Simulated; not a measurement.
**Alloy of MgO and CdO (8 of 32 Mg sites exchanged), 64 atoms**

Wanted: the relaxed alloy cell and its gap (PBEsol and HSE06).

All numbers are computed with an electronic-structure code (PAW, plane waves).

## Step 1: The starting cell

64 atoms (32 O, 24 Mg, 8 Cd); a = 8.667 Å, b = 8.667 Å, c = 8.667 Å, α = 90.00°, β = 90.00°, γ = 90.00°. All atoms were shaken off their sites by about 0.02 Å along each axis.

Plan of the steps: (2) PBEsol cell relaxation at the single k point (½, ½, ½), on 7 threads of Arm Neoverse-V2; (3) HSE06 single point at the Γ point alone, on 7 threads of Arm Neoverse-V2.

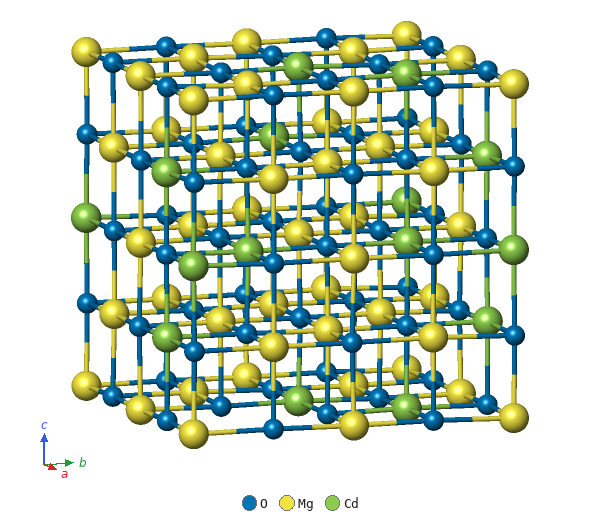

The starting cell, seen slightly off an axis (oxygen blue, magnesium yellow, cadmium green). Atoms on faces are repeated.

## Step 2: PBEsol relaxation of the cell and the positions

Contents of in.yaml:

```yaml
crystal:
  lattice:
    - [8.666893, 0.000000, 0.000000]
    - [0.000000, 8.666893, 0.000000]
    - [0.000000, 0.000000, 8.666893]
  atoms:
    - { symbol: O, position: [0.255292, 0.997495, 0.003655] }
    - { symbol: O, position: [0.247350, 0.004355, 0.497901] }
    - { symbol: O, position: [0.249220, 0.497490, 0.999413] }
    - { symbol: O, position: [0.249146, 0.498227, 0.502546] }
    - { symbol: O, position: [0.744688, 0.003023, 0.001257] }
    - { symbol: O, position: [0.746349, 0.999912, 0.500055] }
    - { symbol: O, position: [0.750142, 0.501281, 0.997919] }
    - { symbol: O, position: [0.748556, 0.500648, 0.500690] }
    - { symbol: O, position: [0.998863, 0.249829, 0.001297] }
    - { symbol: O, position: [0.001692, 0.250215, 0.497849] }
    - { symbol: O, position: [0.001011, 0.749168, 0.003235] }
    - { symbol: O, position: [0.002667, 0.748194, 0.499657] }
    - { symbol: O, position: [0.500790, 0.253542, 0.996708] }
    - { symbol: O, position: [0.495591, 0.250237, 0.501511] }
    - { symbol: O, position: [0.500373, 0.746500, 0.997105] }
    - { symbol: O, position: [0.504483, 0.746969, 0.501139] }
    - { symbol: O, position: [0.998898, 0.003188, 0.245474] }
    - { symbol: O, position: [0.000386, 0.001942, 0.752114] }
    - { symbol: O, position: [0.999808, 0.495198, 0.248569] }
    - { symbol: O, position: [0.997973, 0.498999, 0.752394] }
    - { symbol: O, position: [0.500373, 0.997486, 0.248382] }
    - { symbol: O, position: [0.504062, 0.002408, 0.746476] }
    - { symbol: O, position: [0.500778, 0.500346, 0.250277] }
    - { symbol: O, position: [0.496283, 0.503462, 0.747738] }
    - { symbol: O, position: [0.249947, 0.250327, 0.249171] }
    - { symbol: O, position: [0.249852, 0.249091, 0.748536] }
    - { symbol: O, position: [0.247863, 0.754220, 0.252324] }
    - { symbol: O, position: [0.247363, 0.751516, 0.750650] }
    - { symbol: O, position: [0.746994, 0.250448, 0.250667] }
    - { symbol: O, position: [0.748703, 0.250077, 0.746803] }
    - { symbol: O, position: [0.747858, 0.750252, 0.250320] }
    - { symbol: O, position: [0.751635, 0.748255, 0.749253] }
    - { symbol: Mg, position: [0.997560, 0.001287, 0.997884] }
    - { symbol: Mg, position: [0.998593, 0.501305, 0.999789] }
    - { symbol: Mg, position: [0.999863, 0.501673, 0.499976] }
    - { symbol: Mg, position: [0.503556, 0.000953, 0.999272] }
    - { symbol: Mg, position: [0.501863, 0.002285, 0.499311] }
    - { symbol: Mg, position: [0.497615, 0.496781, 0.500727] }
    - { symbol: Mg, position: [0.251305, 0.251116, 0.003742] }
    - { symbol: Mg, position: [0.247402, 0.249876, 0.500088] }
    - { symbol: Mg, position: [0.250335, 0.750760, 0.998666] }
    - { symbol: Mg, position: [0.251076, 0.751272, 0.504034] }
    - { symbol: Mg, position: [0.749935, 0.253475, 0.994792] }
    - { symbol: Mg, position: [0.254952, 0.002043, 0.250446] }
    - { symbol: Mg, position: [0.249892, 0.002172, 0.747910] }
    - { symbol: Mg, position: [0.250767, 0.500230, 0.253829] }
    - { symbol: Mg, position: [0.748214, 0.504301, 0.248240] }
    - { symbol: Mg, position: [0.749455, 0.501971, 0.747963] }
    - { symbol: Mg, position: [0.001028, 0.250061, 0.247190] }
    - { symbol: Mg, position: [0.996389, 0.250705, 0.750003] }
    - { symbol: Mg, position: [0.004442, 0.746557, 0.252404] }
    - { symbol: Mg, position: [0.003432, 0.749943, 0.750279] }
    - { symbol: Mg, position: [0.503171, 0.250356, 0.251286] }
    - { symbol: Mg, position: [0.503101, 0.250458, 0.745808] }
    - { symbol: Mg, position: [0.498818, 0.752487, 0.251884] }
    - { symbol: Mg, position: [0.501294, 0.749097, 0.749642] }
    - { symbol: Cd, position: [0.995447, 0.001203, 0.501141] }
    - { symbol: Cd, position: [0.498024, 0.495474, 0.000701] }
    - { symbol: Cd, position: [0.750478, 0.254720, 0.496803] }
    - { symbol: Cd, position: [0.752823, 0.748080, 0.003890] }
    - { symbol: Cd, position: [0.750779, 0.752600, 0.501602] }
    - { symbol: Cd, position: [0.249076, 0.503021, 0.755385] }
    - { symbol: Cd, position: [0.750396, 0.001703, 0.251711] }
    - { symbol: Cd, position: [0.744992, 0.001234, 0.746278] }
kpoints:
  mp_grid: { grid: [1, 1, 1], shift: [0.5, 0.5, 0.5] }
hamiltonian:
  xc: pbesol
scf:
  occupations: { method: fermi_dirac, width: 0.01 }
relax:
  f_tol: 0.03
  max_steps: 80
  escape_saddle: false
  adjacent_minimum: "off"
  cell: { fix: [shape] }
output:
  forces: true
  eigenvalues: true
  populations: true
```

Command:

```
$ dft run in.yaml --threads 7 --pin off --max-ram 13300MiB --runs-dir r --events-out ev --progress --plain
```

From the report of the run (the log itself wasn't saved):

```csv
item,value
plane waves,13037
k points,1
bands,360
electrons,592
SCF iterations of the last step,6
free energy (eV),-129372.2811
E at zero smearing (eV),-129372.2811
Fermi energy (eV),11.294
largest force (eV/Å),0.003 on atom 17
pressure (GPa),0.03
```

Run time: 38 s. Hardware: 7 threads of Arm Neoverse-V2, shared host; peak memory 1.5 GiB.

Step by step (solves on a freshly chosen basis count as rows, and their energies jump a little):

```csv
accepted step,energy change (eV),largest force component (eV/Å),SCF cycles,pressure (GPa)
1,0.000,2.706,8,6.95
2,-3.681,0.757,6,0.01
3,-4.339,0.160,6,-0.57
4,-4.372,0.018,6,0.08
5,-4.371,0.002,6,0.00
6,-4.405,0.003,6,0.14
7,-4.403,0.002,6,0.00
8,-4.456,0.002,6,0.03
```

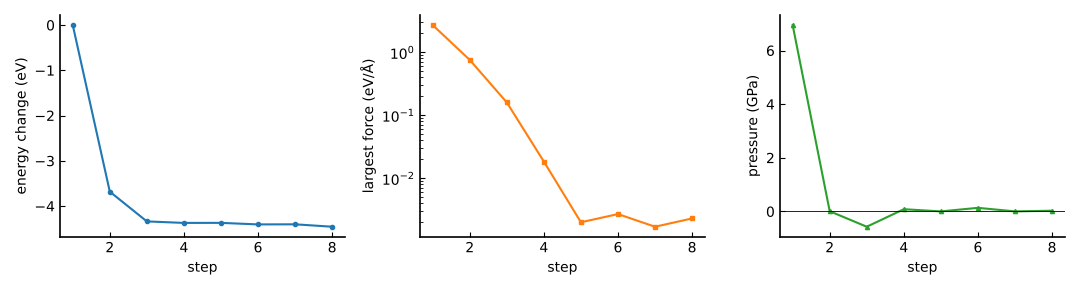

Energy, largest force component and pressure along the relaxation.

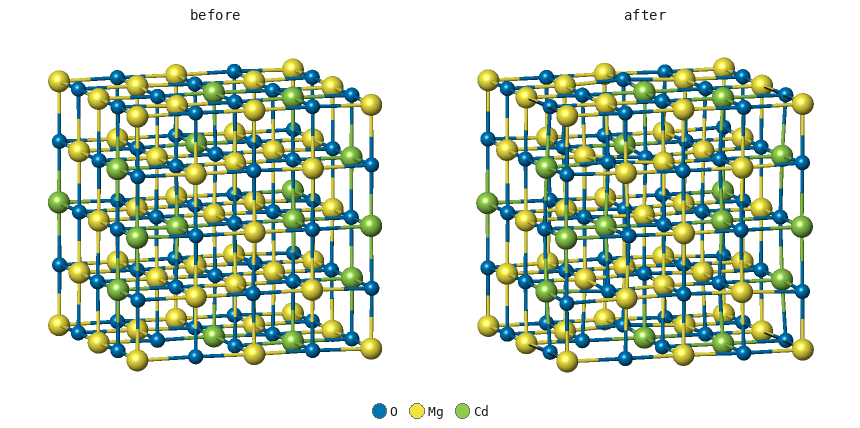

The cell before and after the relaxation.

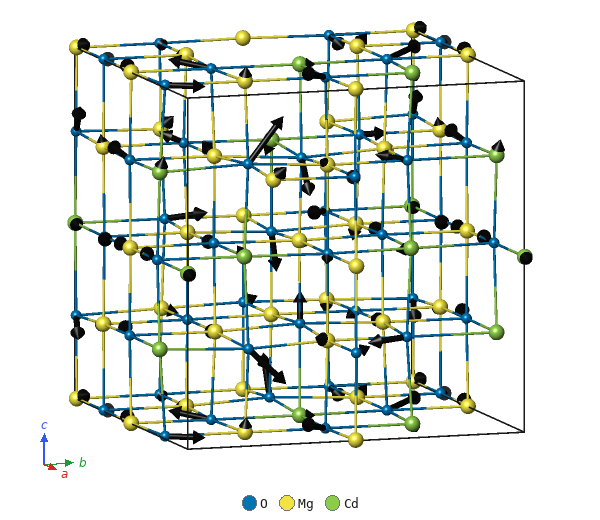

The relaxed cell; black arrows show the larger shifts of the atoms, drawn 8 times longer.

|  | before | after | change |
| --- | --- | --- | --- |
| a (Å) | 8.667 | 8.731 | +0.74 % |
| b (Å) | 8.667 | 8.731 | +0.74 % |
| c (Å) | 8.667 | 8.731 | +0.74 % |
| volume (Å³/atom) | 10.172 | 10.398 | +2.22 % |

Bond lengths by pair after relaxation (within a distance cut, which drops stretched bonds):

```csv
pair,count,mean (Å),spread (Å),least,most
Cd–O,48,2.273,0.055,2.150,2.403
Mg–O,144,2.155,0.060,2.013,2.273
```

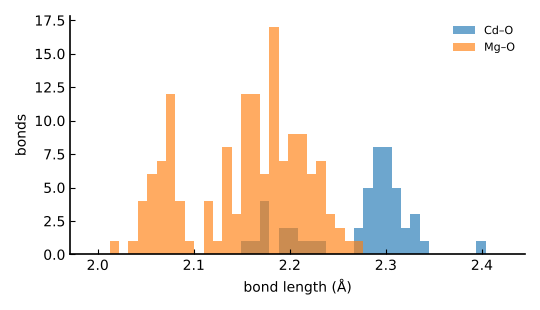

Spread of the bond lengths.

Spacing of the frontier levels at the single k point (½, ½, ½): 3.88 eV (9.352 to 13.234 eV).

## Step 3: Single point with HSE06

Contents of in.yaml:

```yaml
crystal:
  lattice:
    - [8.730669, 0.000000, 0.000000]
    - [0.000000, 8.730669, 0.000000]
    - [0.000000, 0.000000, 8.730669]
  atoms:
    - { symbol: O, position: [0.249241, 0.002594, 0.001982] }
    - { symbol: O, position: [0.258851, 0.001072, 0.497510] }
    - { symbol: O, position: [0.238426, 0.498700, 0.013625] }
    - { symbol: O, position: [0.250546, 0.499812, 0.487195] }
    - { symbol: O, position: [0.751347, 0.016446, 0.000384] }
    - { symbol: O, position: [0.727566, 0.001193, 0.499599] }
    - { symbol: O, position: [0.764221, 0.488105, 0.001692] }
    - { symbol: O, position: [0.752870, 0.498839, 0.496897] }
    - { symbol: O, position: [0.004928, 0.250466, 0.999986] }
    - { symbol: O, position: [0.014956, 0.262329, 0.500902] }
    - { symbol: O, position: [0.014429, 0.750273, 0.999749] }
    - { symbol: O, position: [0.016148, 0.737901, 0.500637] }
    - { symbol: O, position: [0.495202, 0.238969, 0.999438] }
    - { symbol: O, position: [0.484999, 0.250389, 0.500230] }
    - { symbol: O, position: [0.484609, 0.764662, 0.999080] }
    - { symbol: O, position: [0.483819, 0.750763, 0.500044] }
    - { symbol: O, position: [0.013044, 0.999414, 0.238098] }
    - { symbol: O, position: [0.012081, 0.999689, 0.762420] }
    - { symbol: O, position: [0.000894, 0.500385, 0.250233] }
    - { symbol: O, position: [0.989987, 0.500611, 0.750302] }
    - { symbol: O, position: [0.485950, 0.000098, 0.249747] }
    - { symbol: O, position: [0.486956, 0.000296, 0.749578] }
    - { symbol: O, position: [0.499927, 0.500780, 0.261754] }
    - { symbol: O, position: [0.513183, 0.501131, 0.735488] }
    - { symbol: O, position: [0.249750, 0.250736, 0.248305] }
    - { symbol: O, position: [0.249860, 0.239566, 0.752453] }
    - { symbol: O, position: [0.249818, 0.749884, 0.249341] }
    - { symbol: O, position: [0.249853, 0.761607, 0.750593] }
    - { symbol: O, position: [0.750253, 0.264033, 0.236827] }
    - { symbol: O, position: [0.750423, 0.263154, 0.763465] }
    - { symbol: O, position: [0.750147, 0.734552, 0.248446] }
    - { symbol: O, position: [0.750558, 0.736216, 0.751239] }
    - { symbol: Mg, position: [0.007402, 0.003163, 0.000328] }
    - { symbol: Mg, position: [0.001266, 0.498590, 0.002195] }
    - { symbol: Mg, position: [0.003365, 0.500148, 0.497520] }
    - { symbol: Mg, position: [0.491314, 0.002916, 0.000310] }
    - { symbol: Mg, position: [0.489404, 0.000921, 0.499388] }
    - { symbol: Mg, position: [0.496622, 0.500091, 0.497667] }
    - { symbol: Mg, position: [0.248648, 0.247276, 0.002343] }
    - { symbol: Mg, position: [0.250884, 0.250574, 0.497156] }
    - { symbol: Mg, position: [0.248647, 0.755147, 0.002450] }
    - { symbol: Mg, position: [0.250712, 0.750275, 0.497193] }
    - { symbol: Mg, position: [0.752916, 0.253057, 0.000213] }
    - { symbol: Mg, position: [0.250609, 0.001079, 0.248155] }
    - { symbol: Mg, position: [0.250636, 0.000927, 0.752268] }
    - { symbol: Mg, position: [0.248732, 0.499821, 0.251130] }
    - { symbol: Mg, position: [0.752802, 0.498046, 0.249665] }
    - { symbol: Mg, position: [0.752632, 0.498224, 0.749913] }
    - { symbol: Mg, position: [0.005210, 0.255453, 0.245090] }
    - { symbol: Mg, position: [0.003432, 0.253526, 0.755131] }
    - { symbol: Mg, position: [0.007956, 0.745035, 0.247015] }
    - { symbol: Mg, position: [0.006137, 0.747206, 0.752972] }
    - { symbol: Mg, position: [0.494726, 0.250823, 0.249596] }
    - { symbol: Mg, position: [0.496776, 0.247966, 0.749929] }
    - { symbol: Mg, position: [0.491743, 0.750316, 0.252407] }
    - { symbol: Mg, position: [0.493782, 0.753416, 0.746898] }
    - { symbol: Cd, position: [0.002840, 0.000162, 0.500170] }
    - { symbol: Cd, position: [0.501429, 0.500383, 0.000318] }
    - { symbol: Cd, position: [0.748692, 0.252680, 0.500121] }
    - { symbol: Cd, position: [0.751033, 0.750626, 0.999933] }
    - { symbol: Cd, position: [0.748567, 0.747546, 0.499867] }
    - { symbol: Cd, position: [0.250307, 0.500282, 0.749111] }
    - { symbol: Cd, position: [0.748376, 0.001519, 0.247915] }
    - { symbol: Cd, position: [0.748623, 0.001639, 0.752151] }
kpoints:
  mp_grid: { grid: [1, 1, 1] }
hamiltonian:
  xc: hse06
scf:
  occupations: { method: fermi_dirac, width: 0.01 }
output:
  forces: true
  eigenvalues: true
  populations: true
  eigenstates: { kpoints: [[0, 0, 0]], e_range: [-6.0, 6.0], localisation: true }
```

Command:

```
$ dft run in.yaml --threads 7 --pin off --max-ram 13300MiB --runs-dir r --events-out ev --progress --plain
```

Only the run's report was kept, not its log:

```csv
item,value
plane waves,13037
k points,1
bands,360
electrons,592
SCF iterations,16
outer exchange loops,2
free energy (eV),-130458.2810
E at zero smearing (eV),-130458.2810
Fermi energy (eV),10.738
largest force (eV/Å),0.194 on atom 57
```

Run time: 4 min. Hardware: 7 threads of Arm Neoverse-V2, shared host; peak memory 4.6 GiB.

At the Γ point alone the filled levels end at 9.051 eV and the empty ones begin at 12.425 eV, a spacing of 3.37 eV.

The states next to the gap (eigenstates.tsv), from the top filled level:

```csv
level (eV),spin,filling,atoms sharing it,main element,its share
-0.39,both,2.00,10.2,O,0.78
0.00,both,2.00,11.0,O,0.76
3.37,both,0.00,49.4,O,0.50
```

On these atoms HSE06 leaves forces up to 0.19 eV/Å (on Cd57), as they were relaxed at another level of theory (and may have been on other k points).

## Step 4: Results

```
             level                   time   k points  top filled to lowest empty (eV)
PBEsol, relaxation   38 s (7 CPU threads)  (½, ½, ½)                             3.88
             HSE06  4 min (7 CPU threads)          Γ                             3.37
```

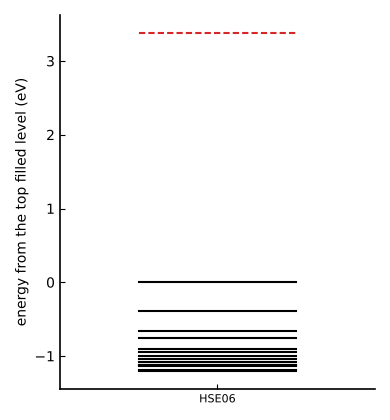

Levels near the gap by HSE06: filled black, empty red and dashed.

| quantity | value |
| --- | --- |
| relaxation | 8 recorded steps, 4.46 eV gained |
| largest shift | 0.22 Å (O15) |
| relaxed cell | a = 8.731 Å, b = 8.731 Å, c = 8.731 Å, α = 90.00°, β = 90.00°, γ = 90.00° |
| mean bonds | Cd–O 2.273, Mg–O 2.155 Å |

**In words.** The relaxation lowers the energy by 4.46 eV; the largest shift is 0.22 Å (O15), while the volume changes by +2.2 %. The mean lengths of the listed bonds run from Mg–O 2.15 Å to Cd–O 2.27 Å. Rows on different k points differ by sampling as well as by level. With one k point the spacing samples only the states that fold onto it, so it can exceed the gap over the zone.
